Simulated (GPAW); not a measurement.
**free-standing triangular Fe monolayer, spacing 3.024 A: anisotropy with GPAW**

Wanted: anisotropy for free-standing triangular Fe monolayer, spacing 3.024 A, with the cost of each step.

Calculated with GPAW 26.7.0; revPBE; plane waves with GPAW's PAW setups, scalar-relativistic.

## (1) The starting structure

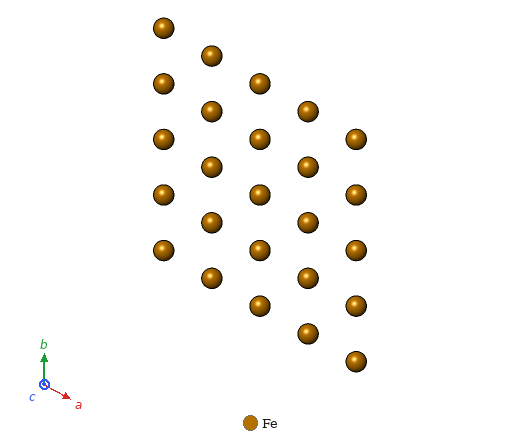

Start, viewed from above; iron orange. 4×4×1 cells are drawn. Some periodic images of atoms are drawn too.

The cell holds 1 atom: 1 Fe. Its edges and angles: a = 3.024 Å, b = 3.024 Å, c = 14.000 Å, α = 90.0°, β = 90.0°, γ = 120.0°. model lattice. Vacuum lies along c.

Structure file:

```
Fe
1.0
     3.02400    0.00000    0.00000
    -1.51200    2.61886    0.00000
     0.00000    0.00000   14.00000
Fe
1
Direct
  0.00000 0.00000 0.50000
```

## (2) Ground-state run

All later steps read the density of this run.

Contents of order1.py:

```python
import json
import numpy as np
from ase import Atoms
from ase.parallel import paropen, parprint
from gpaw import GPAW

atoms = Atoms(['Fe'],
    cell=[[3.024, 0.0, 0.0],
         [-1.512, 2.618861, 0.0],
         [0.0, 0.0, 14.0]],
    scaled_positions=[[0.0, 0.0, 0.5]],
    pbc=True,
    magmoms=[2.8])
atoms.calc = GPAW(mode={'name': 'pw', 'ecut': 550},
    xc='revPBE',
    kpts={'size': (10, 10, 1), 'gamma': True},
    occupations={'name': 'fermi-dirac', 'width': 0.01},
    convergence={'density': 1e-05, 'energy': 1e-05},
    maxiter=200,
    eigensolver='rmm-diis',
    symmetry={'tolerance': 1e-4},
    txt='order1.txt')
e = atoms.get_potential_energy(force_consistent=True)
res = {'free_energy': e, 'energy_sigma0': atoms.get_potential_energy(), 'fermi_energy': atoms.calc.get_fermi_level()}
res['moments'] = atoms.get_magnetic_moments().tolist()
res['total'] = atoms.get_magnetic_moment()
parprint('site moments (muB):', np.round(res['moments'], 3))
parprint(f"total moment: {res['total']:.3f} muB")
parprint(f'free energy: {e:.6f} eV')
atoms.calc.write('order1.gpw')
with paropen('results.json', 'w') as f:
    json.dump(res, f)
```

Launch:

```
> OMP_NUM_THREADS=1 python3 order1.py > order1.log
```

Log:

```text
site moments (muB): [3.123]
total moment: 3.220 muB
free energy: -6.335147 eV

--- order1.txt ---
Input parameters:
  mode=PW(ecut=550),
  convergence={'density': 1e-05, 'energy': 1e-05},
  eigensolver=RMMDIIS(niter=1, diis_steps=1, max_buffer_mem=209715200, trial_step=None),
  kpts=MonkhorstPack(size=(10, 10, 1), gamma=True),
  maxiter=200,
  occupations=Occupations(name='fermi-dirac', width=0.01),
  symmetry=Symmetry(tolerance=0.0001),
  xc=XC(name='revPBE')

Diagonalizing LCAO Hamiltonian
Converting LCAO to pw mode

       Fe

Atoms  # Å, Bohr magnetons
|   | symbol |        x |        y |        z |    initial magnetic moments |
|---|--------|----------|----------|----------|-----------------------------|
| 0 |     Fe | 0.000000 | 0.000000 | 7.000000 | ( 0.0000,  0.0000,  2.8000) |

Unit cell  # Å
| periodic |         x |        y |         z |   lengths |     angles |
|----------|-----------|----------|-----------|-----------|------------|
|      yes |  3.024000 | 0.000000 |  0.000000 |  3.024000 |  90.000000 |
|      yes | -1.512000 | 2.618861 |  0.000000 |  3.024000 |  90.000000 |
|      yes |  0.000000 | 0.000000 | 14.000000 | 14.000000 | 119.999998 |

Number of symmetries: 24

BZ-sampling:
  Number of BZ points: 100
  Number of IBZ points: 14

  Monkhorst-Pack size: [10, 10, 1]
  Monkhorst-Pack shift: [0.05, 0.05, 0.0]

Plane wave coefficients: 3264
Cutoff: 550.0 eV

Spin-components: 2 (collinear spins)
Bands:           9
Projectors:      6
Spin-degeneracy: 1
Datatype:        complex128

Parallelization:
  kpt:    1
  domain: 1
  band:   1

Density:
  Valence electrons: 8.0
  Components: 2
  Grid points: [18 18 80]
  Charge: 0.0  # |e|

Potential:
  Grid points: [18 18 80]

[... setups left out ...]
Reference energy: -34623.248058  # eV

eigensolver:
  RMMDIIS
  Converge bands: occupied

density mixing:
  MSR1-Mixer
  Pratt-step length: 0.05
  Maximum mixing coefficient: 0.75
  Old densities: 10
  SVD Regularization: 0.005
  Good broyden scale: 1.0
  Trust region scale: 1.0
  Backstep threshold: 4.0
  History deletion threshold: 6.0
  Fourier metric: weight=20.0, sigma=0.015

occupation numbers:
  Fermi-Dirac:
    width: 0.0100  # eV

poisson solver:
  ecut: 4400.0  # eV

xc functional:
  name: revPBE with 2 nearest neighbor stencil

convergence criteria:
- Maximum integral of absolute [dens]ity change: 1e-05 electrons / valence electron
- Maximum [total energy] change in last 3 cyles: 1e-05 eV / valence electron
- Maximum integral of absolute [eigenst]ate change: 4e-08 eV^2 / valence electron
maximum number of iterations: 200

SCF iterations
|iter     |      energy | eigst |  dens |  magmom |
|---------|-------------|-------|-------|---------|
|iter:   1|       0s |   -6.233508 | +0.26 |       |  +2.8052|
|iter:   2|       1s |   -6.330628 | -0.61 | -0.70 |  +2.8200|
|iter:   3|       2s |   -6.189506 | -0.30 | -0.73 |  +2.9254|
|iter:   4|       2s |   -6.286626 | -1.19 | -1.06 |  +3.1027|
|iter:   5|       3s |   -6.327653 | -1.55 | -1.37 |  +3.2207|
|iter:   6|       4s |   -6.332719 | -2.13 | -1.85 |  +3.2305|
|iter:   7|       4s |   -6.334041 | -2.65 | -2.39 |  +3.2236|
|iter:   8|       5s |   -6.334438 | -2.92 | -2.72 |  +3.2206|
|iter:   9|       6s |   -6.334612 | -3.25 | -3.32 |  +3.2200|
|iter:  10|       6s |   -6.334724 | -3.74 | -3.61 |  +3.2199|
|iter:  11|       7s |   -6.334667 | -3.53 | -3.79 |  +3.2200|
|iter:  12|       8s |   -6.334772 | -4.42 | -3.94 |  +3.2201|
|iter:  13|       8s |   -6.334776 | -4.79 | -4.00 |  +3.2202|
|iter:  14|       9s |   -6.334778c| -5.24 | -4.11 |  +3.2200|
|iter:  15|      10s |   -6.334778c| -5.73 | -4.61 |  +3.2200|
|iter:  16|      10s |   -6.334779c| -6.05 | -4.73 |  +3.2200|
|iter:  17|      11s |   -6.334779c| -6.28 | -5.03c|  +3.2200|
|iter:  18|      12s |   -6.334779c| -6.39 | -5.38c|  +3.2200|
|iter:  19|      12s |   -6.334779c| -6.22 | -5.49c|  +3.2200|
|iter:  20|      13s |   -6.334779c| -7.32 | -5.62c|  +3.2200|
|iter:  21|      13s |   -6.334779c| -7.74c| -5.93c|  +3.2200|

Converged in 21 steps
Energy contributions relative to reference atoms: (reference = -34623.248058)

Energy contributions:
  Kinetic:           7.493903
  Coulomb:          -6.315992
  Zero:             -0.043589
  External:          0.000000
  Xc:               -7.468732
  Entropy:          -0.000737
  Spinorbit:         0.000000
  ----------------------------
  Free energy:      -6.335147
  Extrapolated:     -6.334779

dipole moment: (-3.640703, -6.305883, -0.000069)  # |e|*Ang

Total magnetic moment: (0.000000, 0.000000, 3.219999)

Local magnetic moments
|        x |        y |        z |
|----------|----------|----------|
| 0.000000 | 0.000000 | 3.122716 |  # Fe   0

Fermi level: -2.225
Eigenvalues  # (at kpt = [0.000, 0.000, 0.000])
| band index |      eig [eV] | occ [0-1] |      eig [eV] | occ [0-1] |
|------------|---------------|-----------|---------------|-----------|
|          0 |        -6.883 |     1.000 |        -6.413 |     1.000 |
|          1 |        -5.367 |     1.000 |        -1.961 |     0.000 |
|          2 |        -4.763 |     1.000 |        -1.833 |     0.000 |
|          3 |        -4.762 |     1.000 |        -1.832 |     0.000 |
|          4 |        -4.524 |     1.000 |        -1.506 |     0.000 |
|          5 |        -4.524 |     1.000 |        -1.455 |     0.000 |
|          6 |        -1.726 |     0.000 |        -1.455 |     0.000 |
|          7 |        14.935 |     0.000 |        15.990 |     0.000 |
|          8 |        14.935 |     0.000 |        15.990 |     0.000 |

No gap
No difference between direct/indirect transitions
```

The job ended after 17 s (1 MPI rank of Intel Xeon Platinum 8375C at 2.90GHz (Ice Lake), shared host; peak memory 0.2 GiB).

Spin moment in the augmentation sphere by atom:

```
atom  spin moment in the augmentation sphere (μB)
 Fe1                                         3.12
```

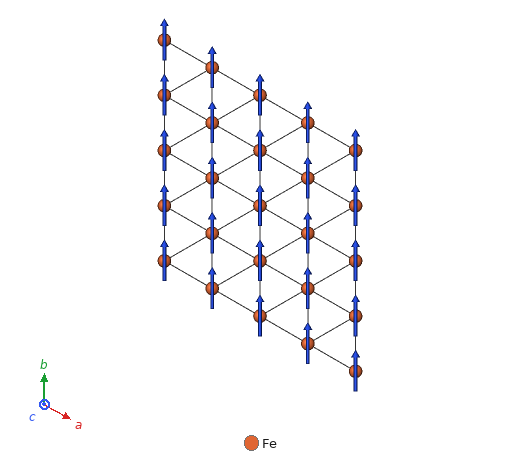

Spin moment in the augmentation sphere as arrows, the longest 3.12 μB. Up and down stand for the sign. Arrows give size and sign along the axis of quantisation, drawn up and down the page. 4×4×1 cells are drawn. Some periodic images of atoms are drawn too.

Numbers from this step:

* magnetization: 3.220 μB
* final state: ferromagnetic

After 21 cycles the largest moment stands at 3.12 μB.

## (3) States for the response

The steps that follow sum over empty states, which the ground-state run does not converge; 9 states a spin are converged here at the frozen density and written with their wave functions.

It starts from the saved density of the lowest of the states tried.

Contents of nscf.py:

```python
from gpaw import GPAW

calc = GPAW('order1.gpw').fixed_density(
    kpts={'size': (10, 10, 1), 'gamma': True},
    nbands=13,
    convergence={'bands': 9, 'eigenstates': 1e-9},
    eigensolver='ppcg',
    parallel={'domain': 1},
    txt='nscf.txt')
calc.write('nscf.gpw', mode='all')
```

Launch:

```
> OMP_NUM_THREADS=1 python3 nscf.py > nscf.log
```

Log:

```text
Input parameters:
  mode=PW(ecut=550),
  convergence={'bands': 9, 'eigenstates': 1e-09},
  eigensolver=PPCG(niter=2, min_niter=1, max_buffer_mem=209715200, blocksize=None, rr_modulo=5, include_cg=True, promote_inner_dtype=False, tolerances=None),
  gpts=array([18, 18, 80]),
  kpts=MonkhorstPack(size=(10, 10, 1), gamma=True),
  maxiter=200,
  nbands=13,
  occupations=Occupations(name='fermi-dirac', width=0.01),
  parallel={'domain': 1},
  symmetry=Symmetry(tolerance=0.0001),
  xc=XC(name='revPBE')
```

Elapsed: 17 s, on 1 MPI rank; peak memory 0.22 GiB.

## (4) Easy axis by the force theorem

Spin–orbit coupling is added in the basis of the saved states for each direction of the moments. The change in the band energy is the anisotropy energy, with no new self-consistent run.

Contents of anisotropy.py:

```python
import json
import numpy as np
from ase.parallel import paropen, parprint
from gpaw import GPAW
from gpaw.spinorbit import soc_eigenstates

calc = GPAW('nscf.gpw')
angles = [[0.0, 0.0], [90.0, 0.0], [90.0, 90.0]]  # theta, phi in degrees
res = {'rows': []}
for scale in [1.0]:
    e0 = None
    for theta, phi in angles:
        soc = soc_eigenstates(calc, n2=9, scale=scale, theta=theta, phi=phi)
        e = soc.calculate_band_energy()
        e0 = e if e0 is None else e0
        orbital = soc.get_orbital_magnetic_moments()
        res['rows'].append([scale, theta, phi, 1000 * (e - e0), orbital.tolist()])
        parprint(f'scale {scale} theta {theta:6.1f} phi {phi:6.1f}  dE = {1000 * (e - e0):9.4f} meV  |L| =', np.round(np.linalg.norm(orbital, axis=1), 4))
with paropen('results.json', 'w') as f:
    json.dump(res, f)
```

Launch:

```
> OMP_NUM_THREADS=1 python3 anisotropy.py > anisotropy.log
```

Log:

```text
scale 1.0 theta    0.0 phi    0.0  dE =    0.0000 meV  |L| = [0.1413]
scale 1.0 theta   90.0 phi    0.0  dE =    0.6470 meV  |L| = [0.1139]
scale 1.0 theta   90.0 phi   90.0  dE =    0.6471 meV  |L| = [0.1139]
```

Run time: 3 s. Hardware: 1 MPI rank; peak memory 0.15 GiB.

Directions, in the order of the table: the normal; the first cell vector; the in-plane normal to it.

Theta from the Cartesian z axis, phi from x; spin up lies along the direction. Anisotropy, by row:

```
spin-orbit scale  theta (degrees)  phi (degrees)  band energy less the first direction's (meV a cell)  orbital moment of atom 1 along the direction (μB)  sum of orbital moments along the direction (μB a cell)
               1                0              0                                                    0                                             0.1413                                                  0.1413
               1               90              0                                                0.647                                             0.1139                                                  0.1139
               1               90             90                                               0.6471                                             0.1139                                                  0.1139
```

## (5) What came out

| Quantity | Value |
| --- | --- |
| state | ferromagnetic |
| largest site moment | 3.12 μB |
| spread of the directions' energies | 0.647 meV a cell |
| easiest direction tried | the normal |

About the ferromagnetic state the directions differ by 0.647 meV a cell, with the normal easiest. No opposed order was compared. The anisotropy comes from the force theorem at a frozen potential; it needs a check on a finer mesh, and shape anisotropy is not in it.

[Logs and program files are shortened in this print: banners, set-up blocks, solver, clock and traceback lines can be left out without a mark of their own.]

[Logs are printed without paths, hosts, clocks, repeated set-up lines and the standing remarks that a program may print on its own settings, such as how far it seeks lower states.]

[Hosts, paths, dates, database ids (printed as entryN), source tags and the programs' standing remarks are cut or masked in the printed files.]

[Where a cell is said to come from a database of computed structures, the database is the Materials Project.]
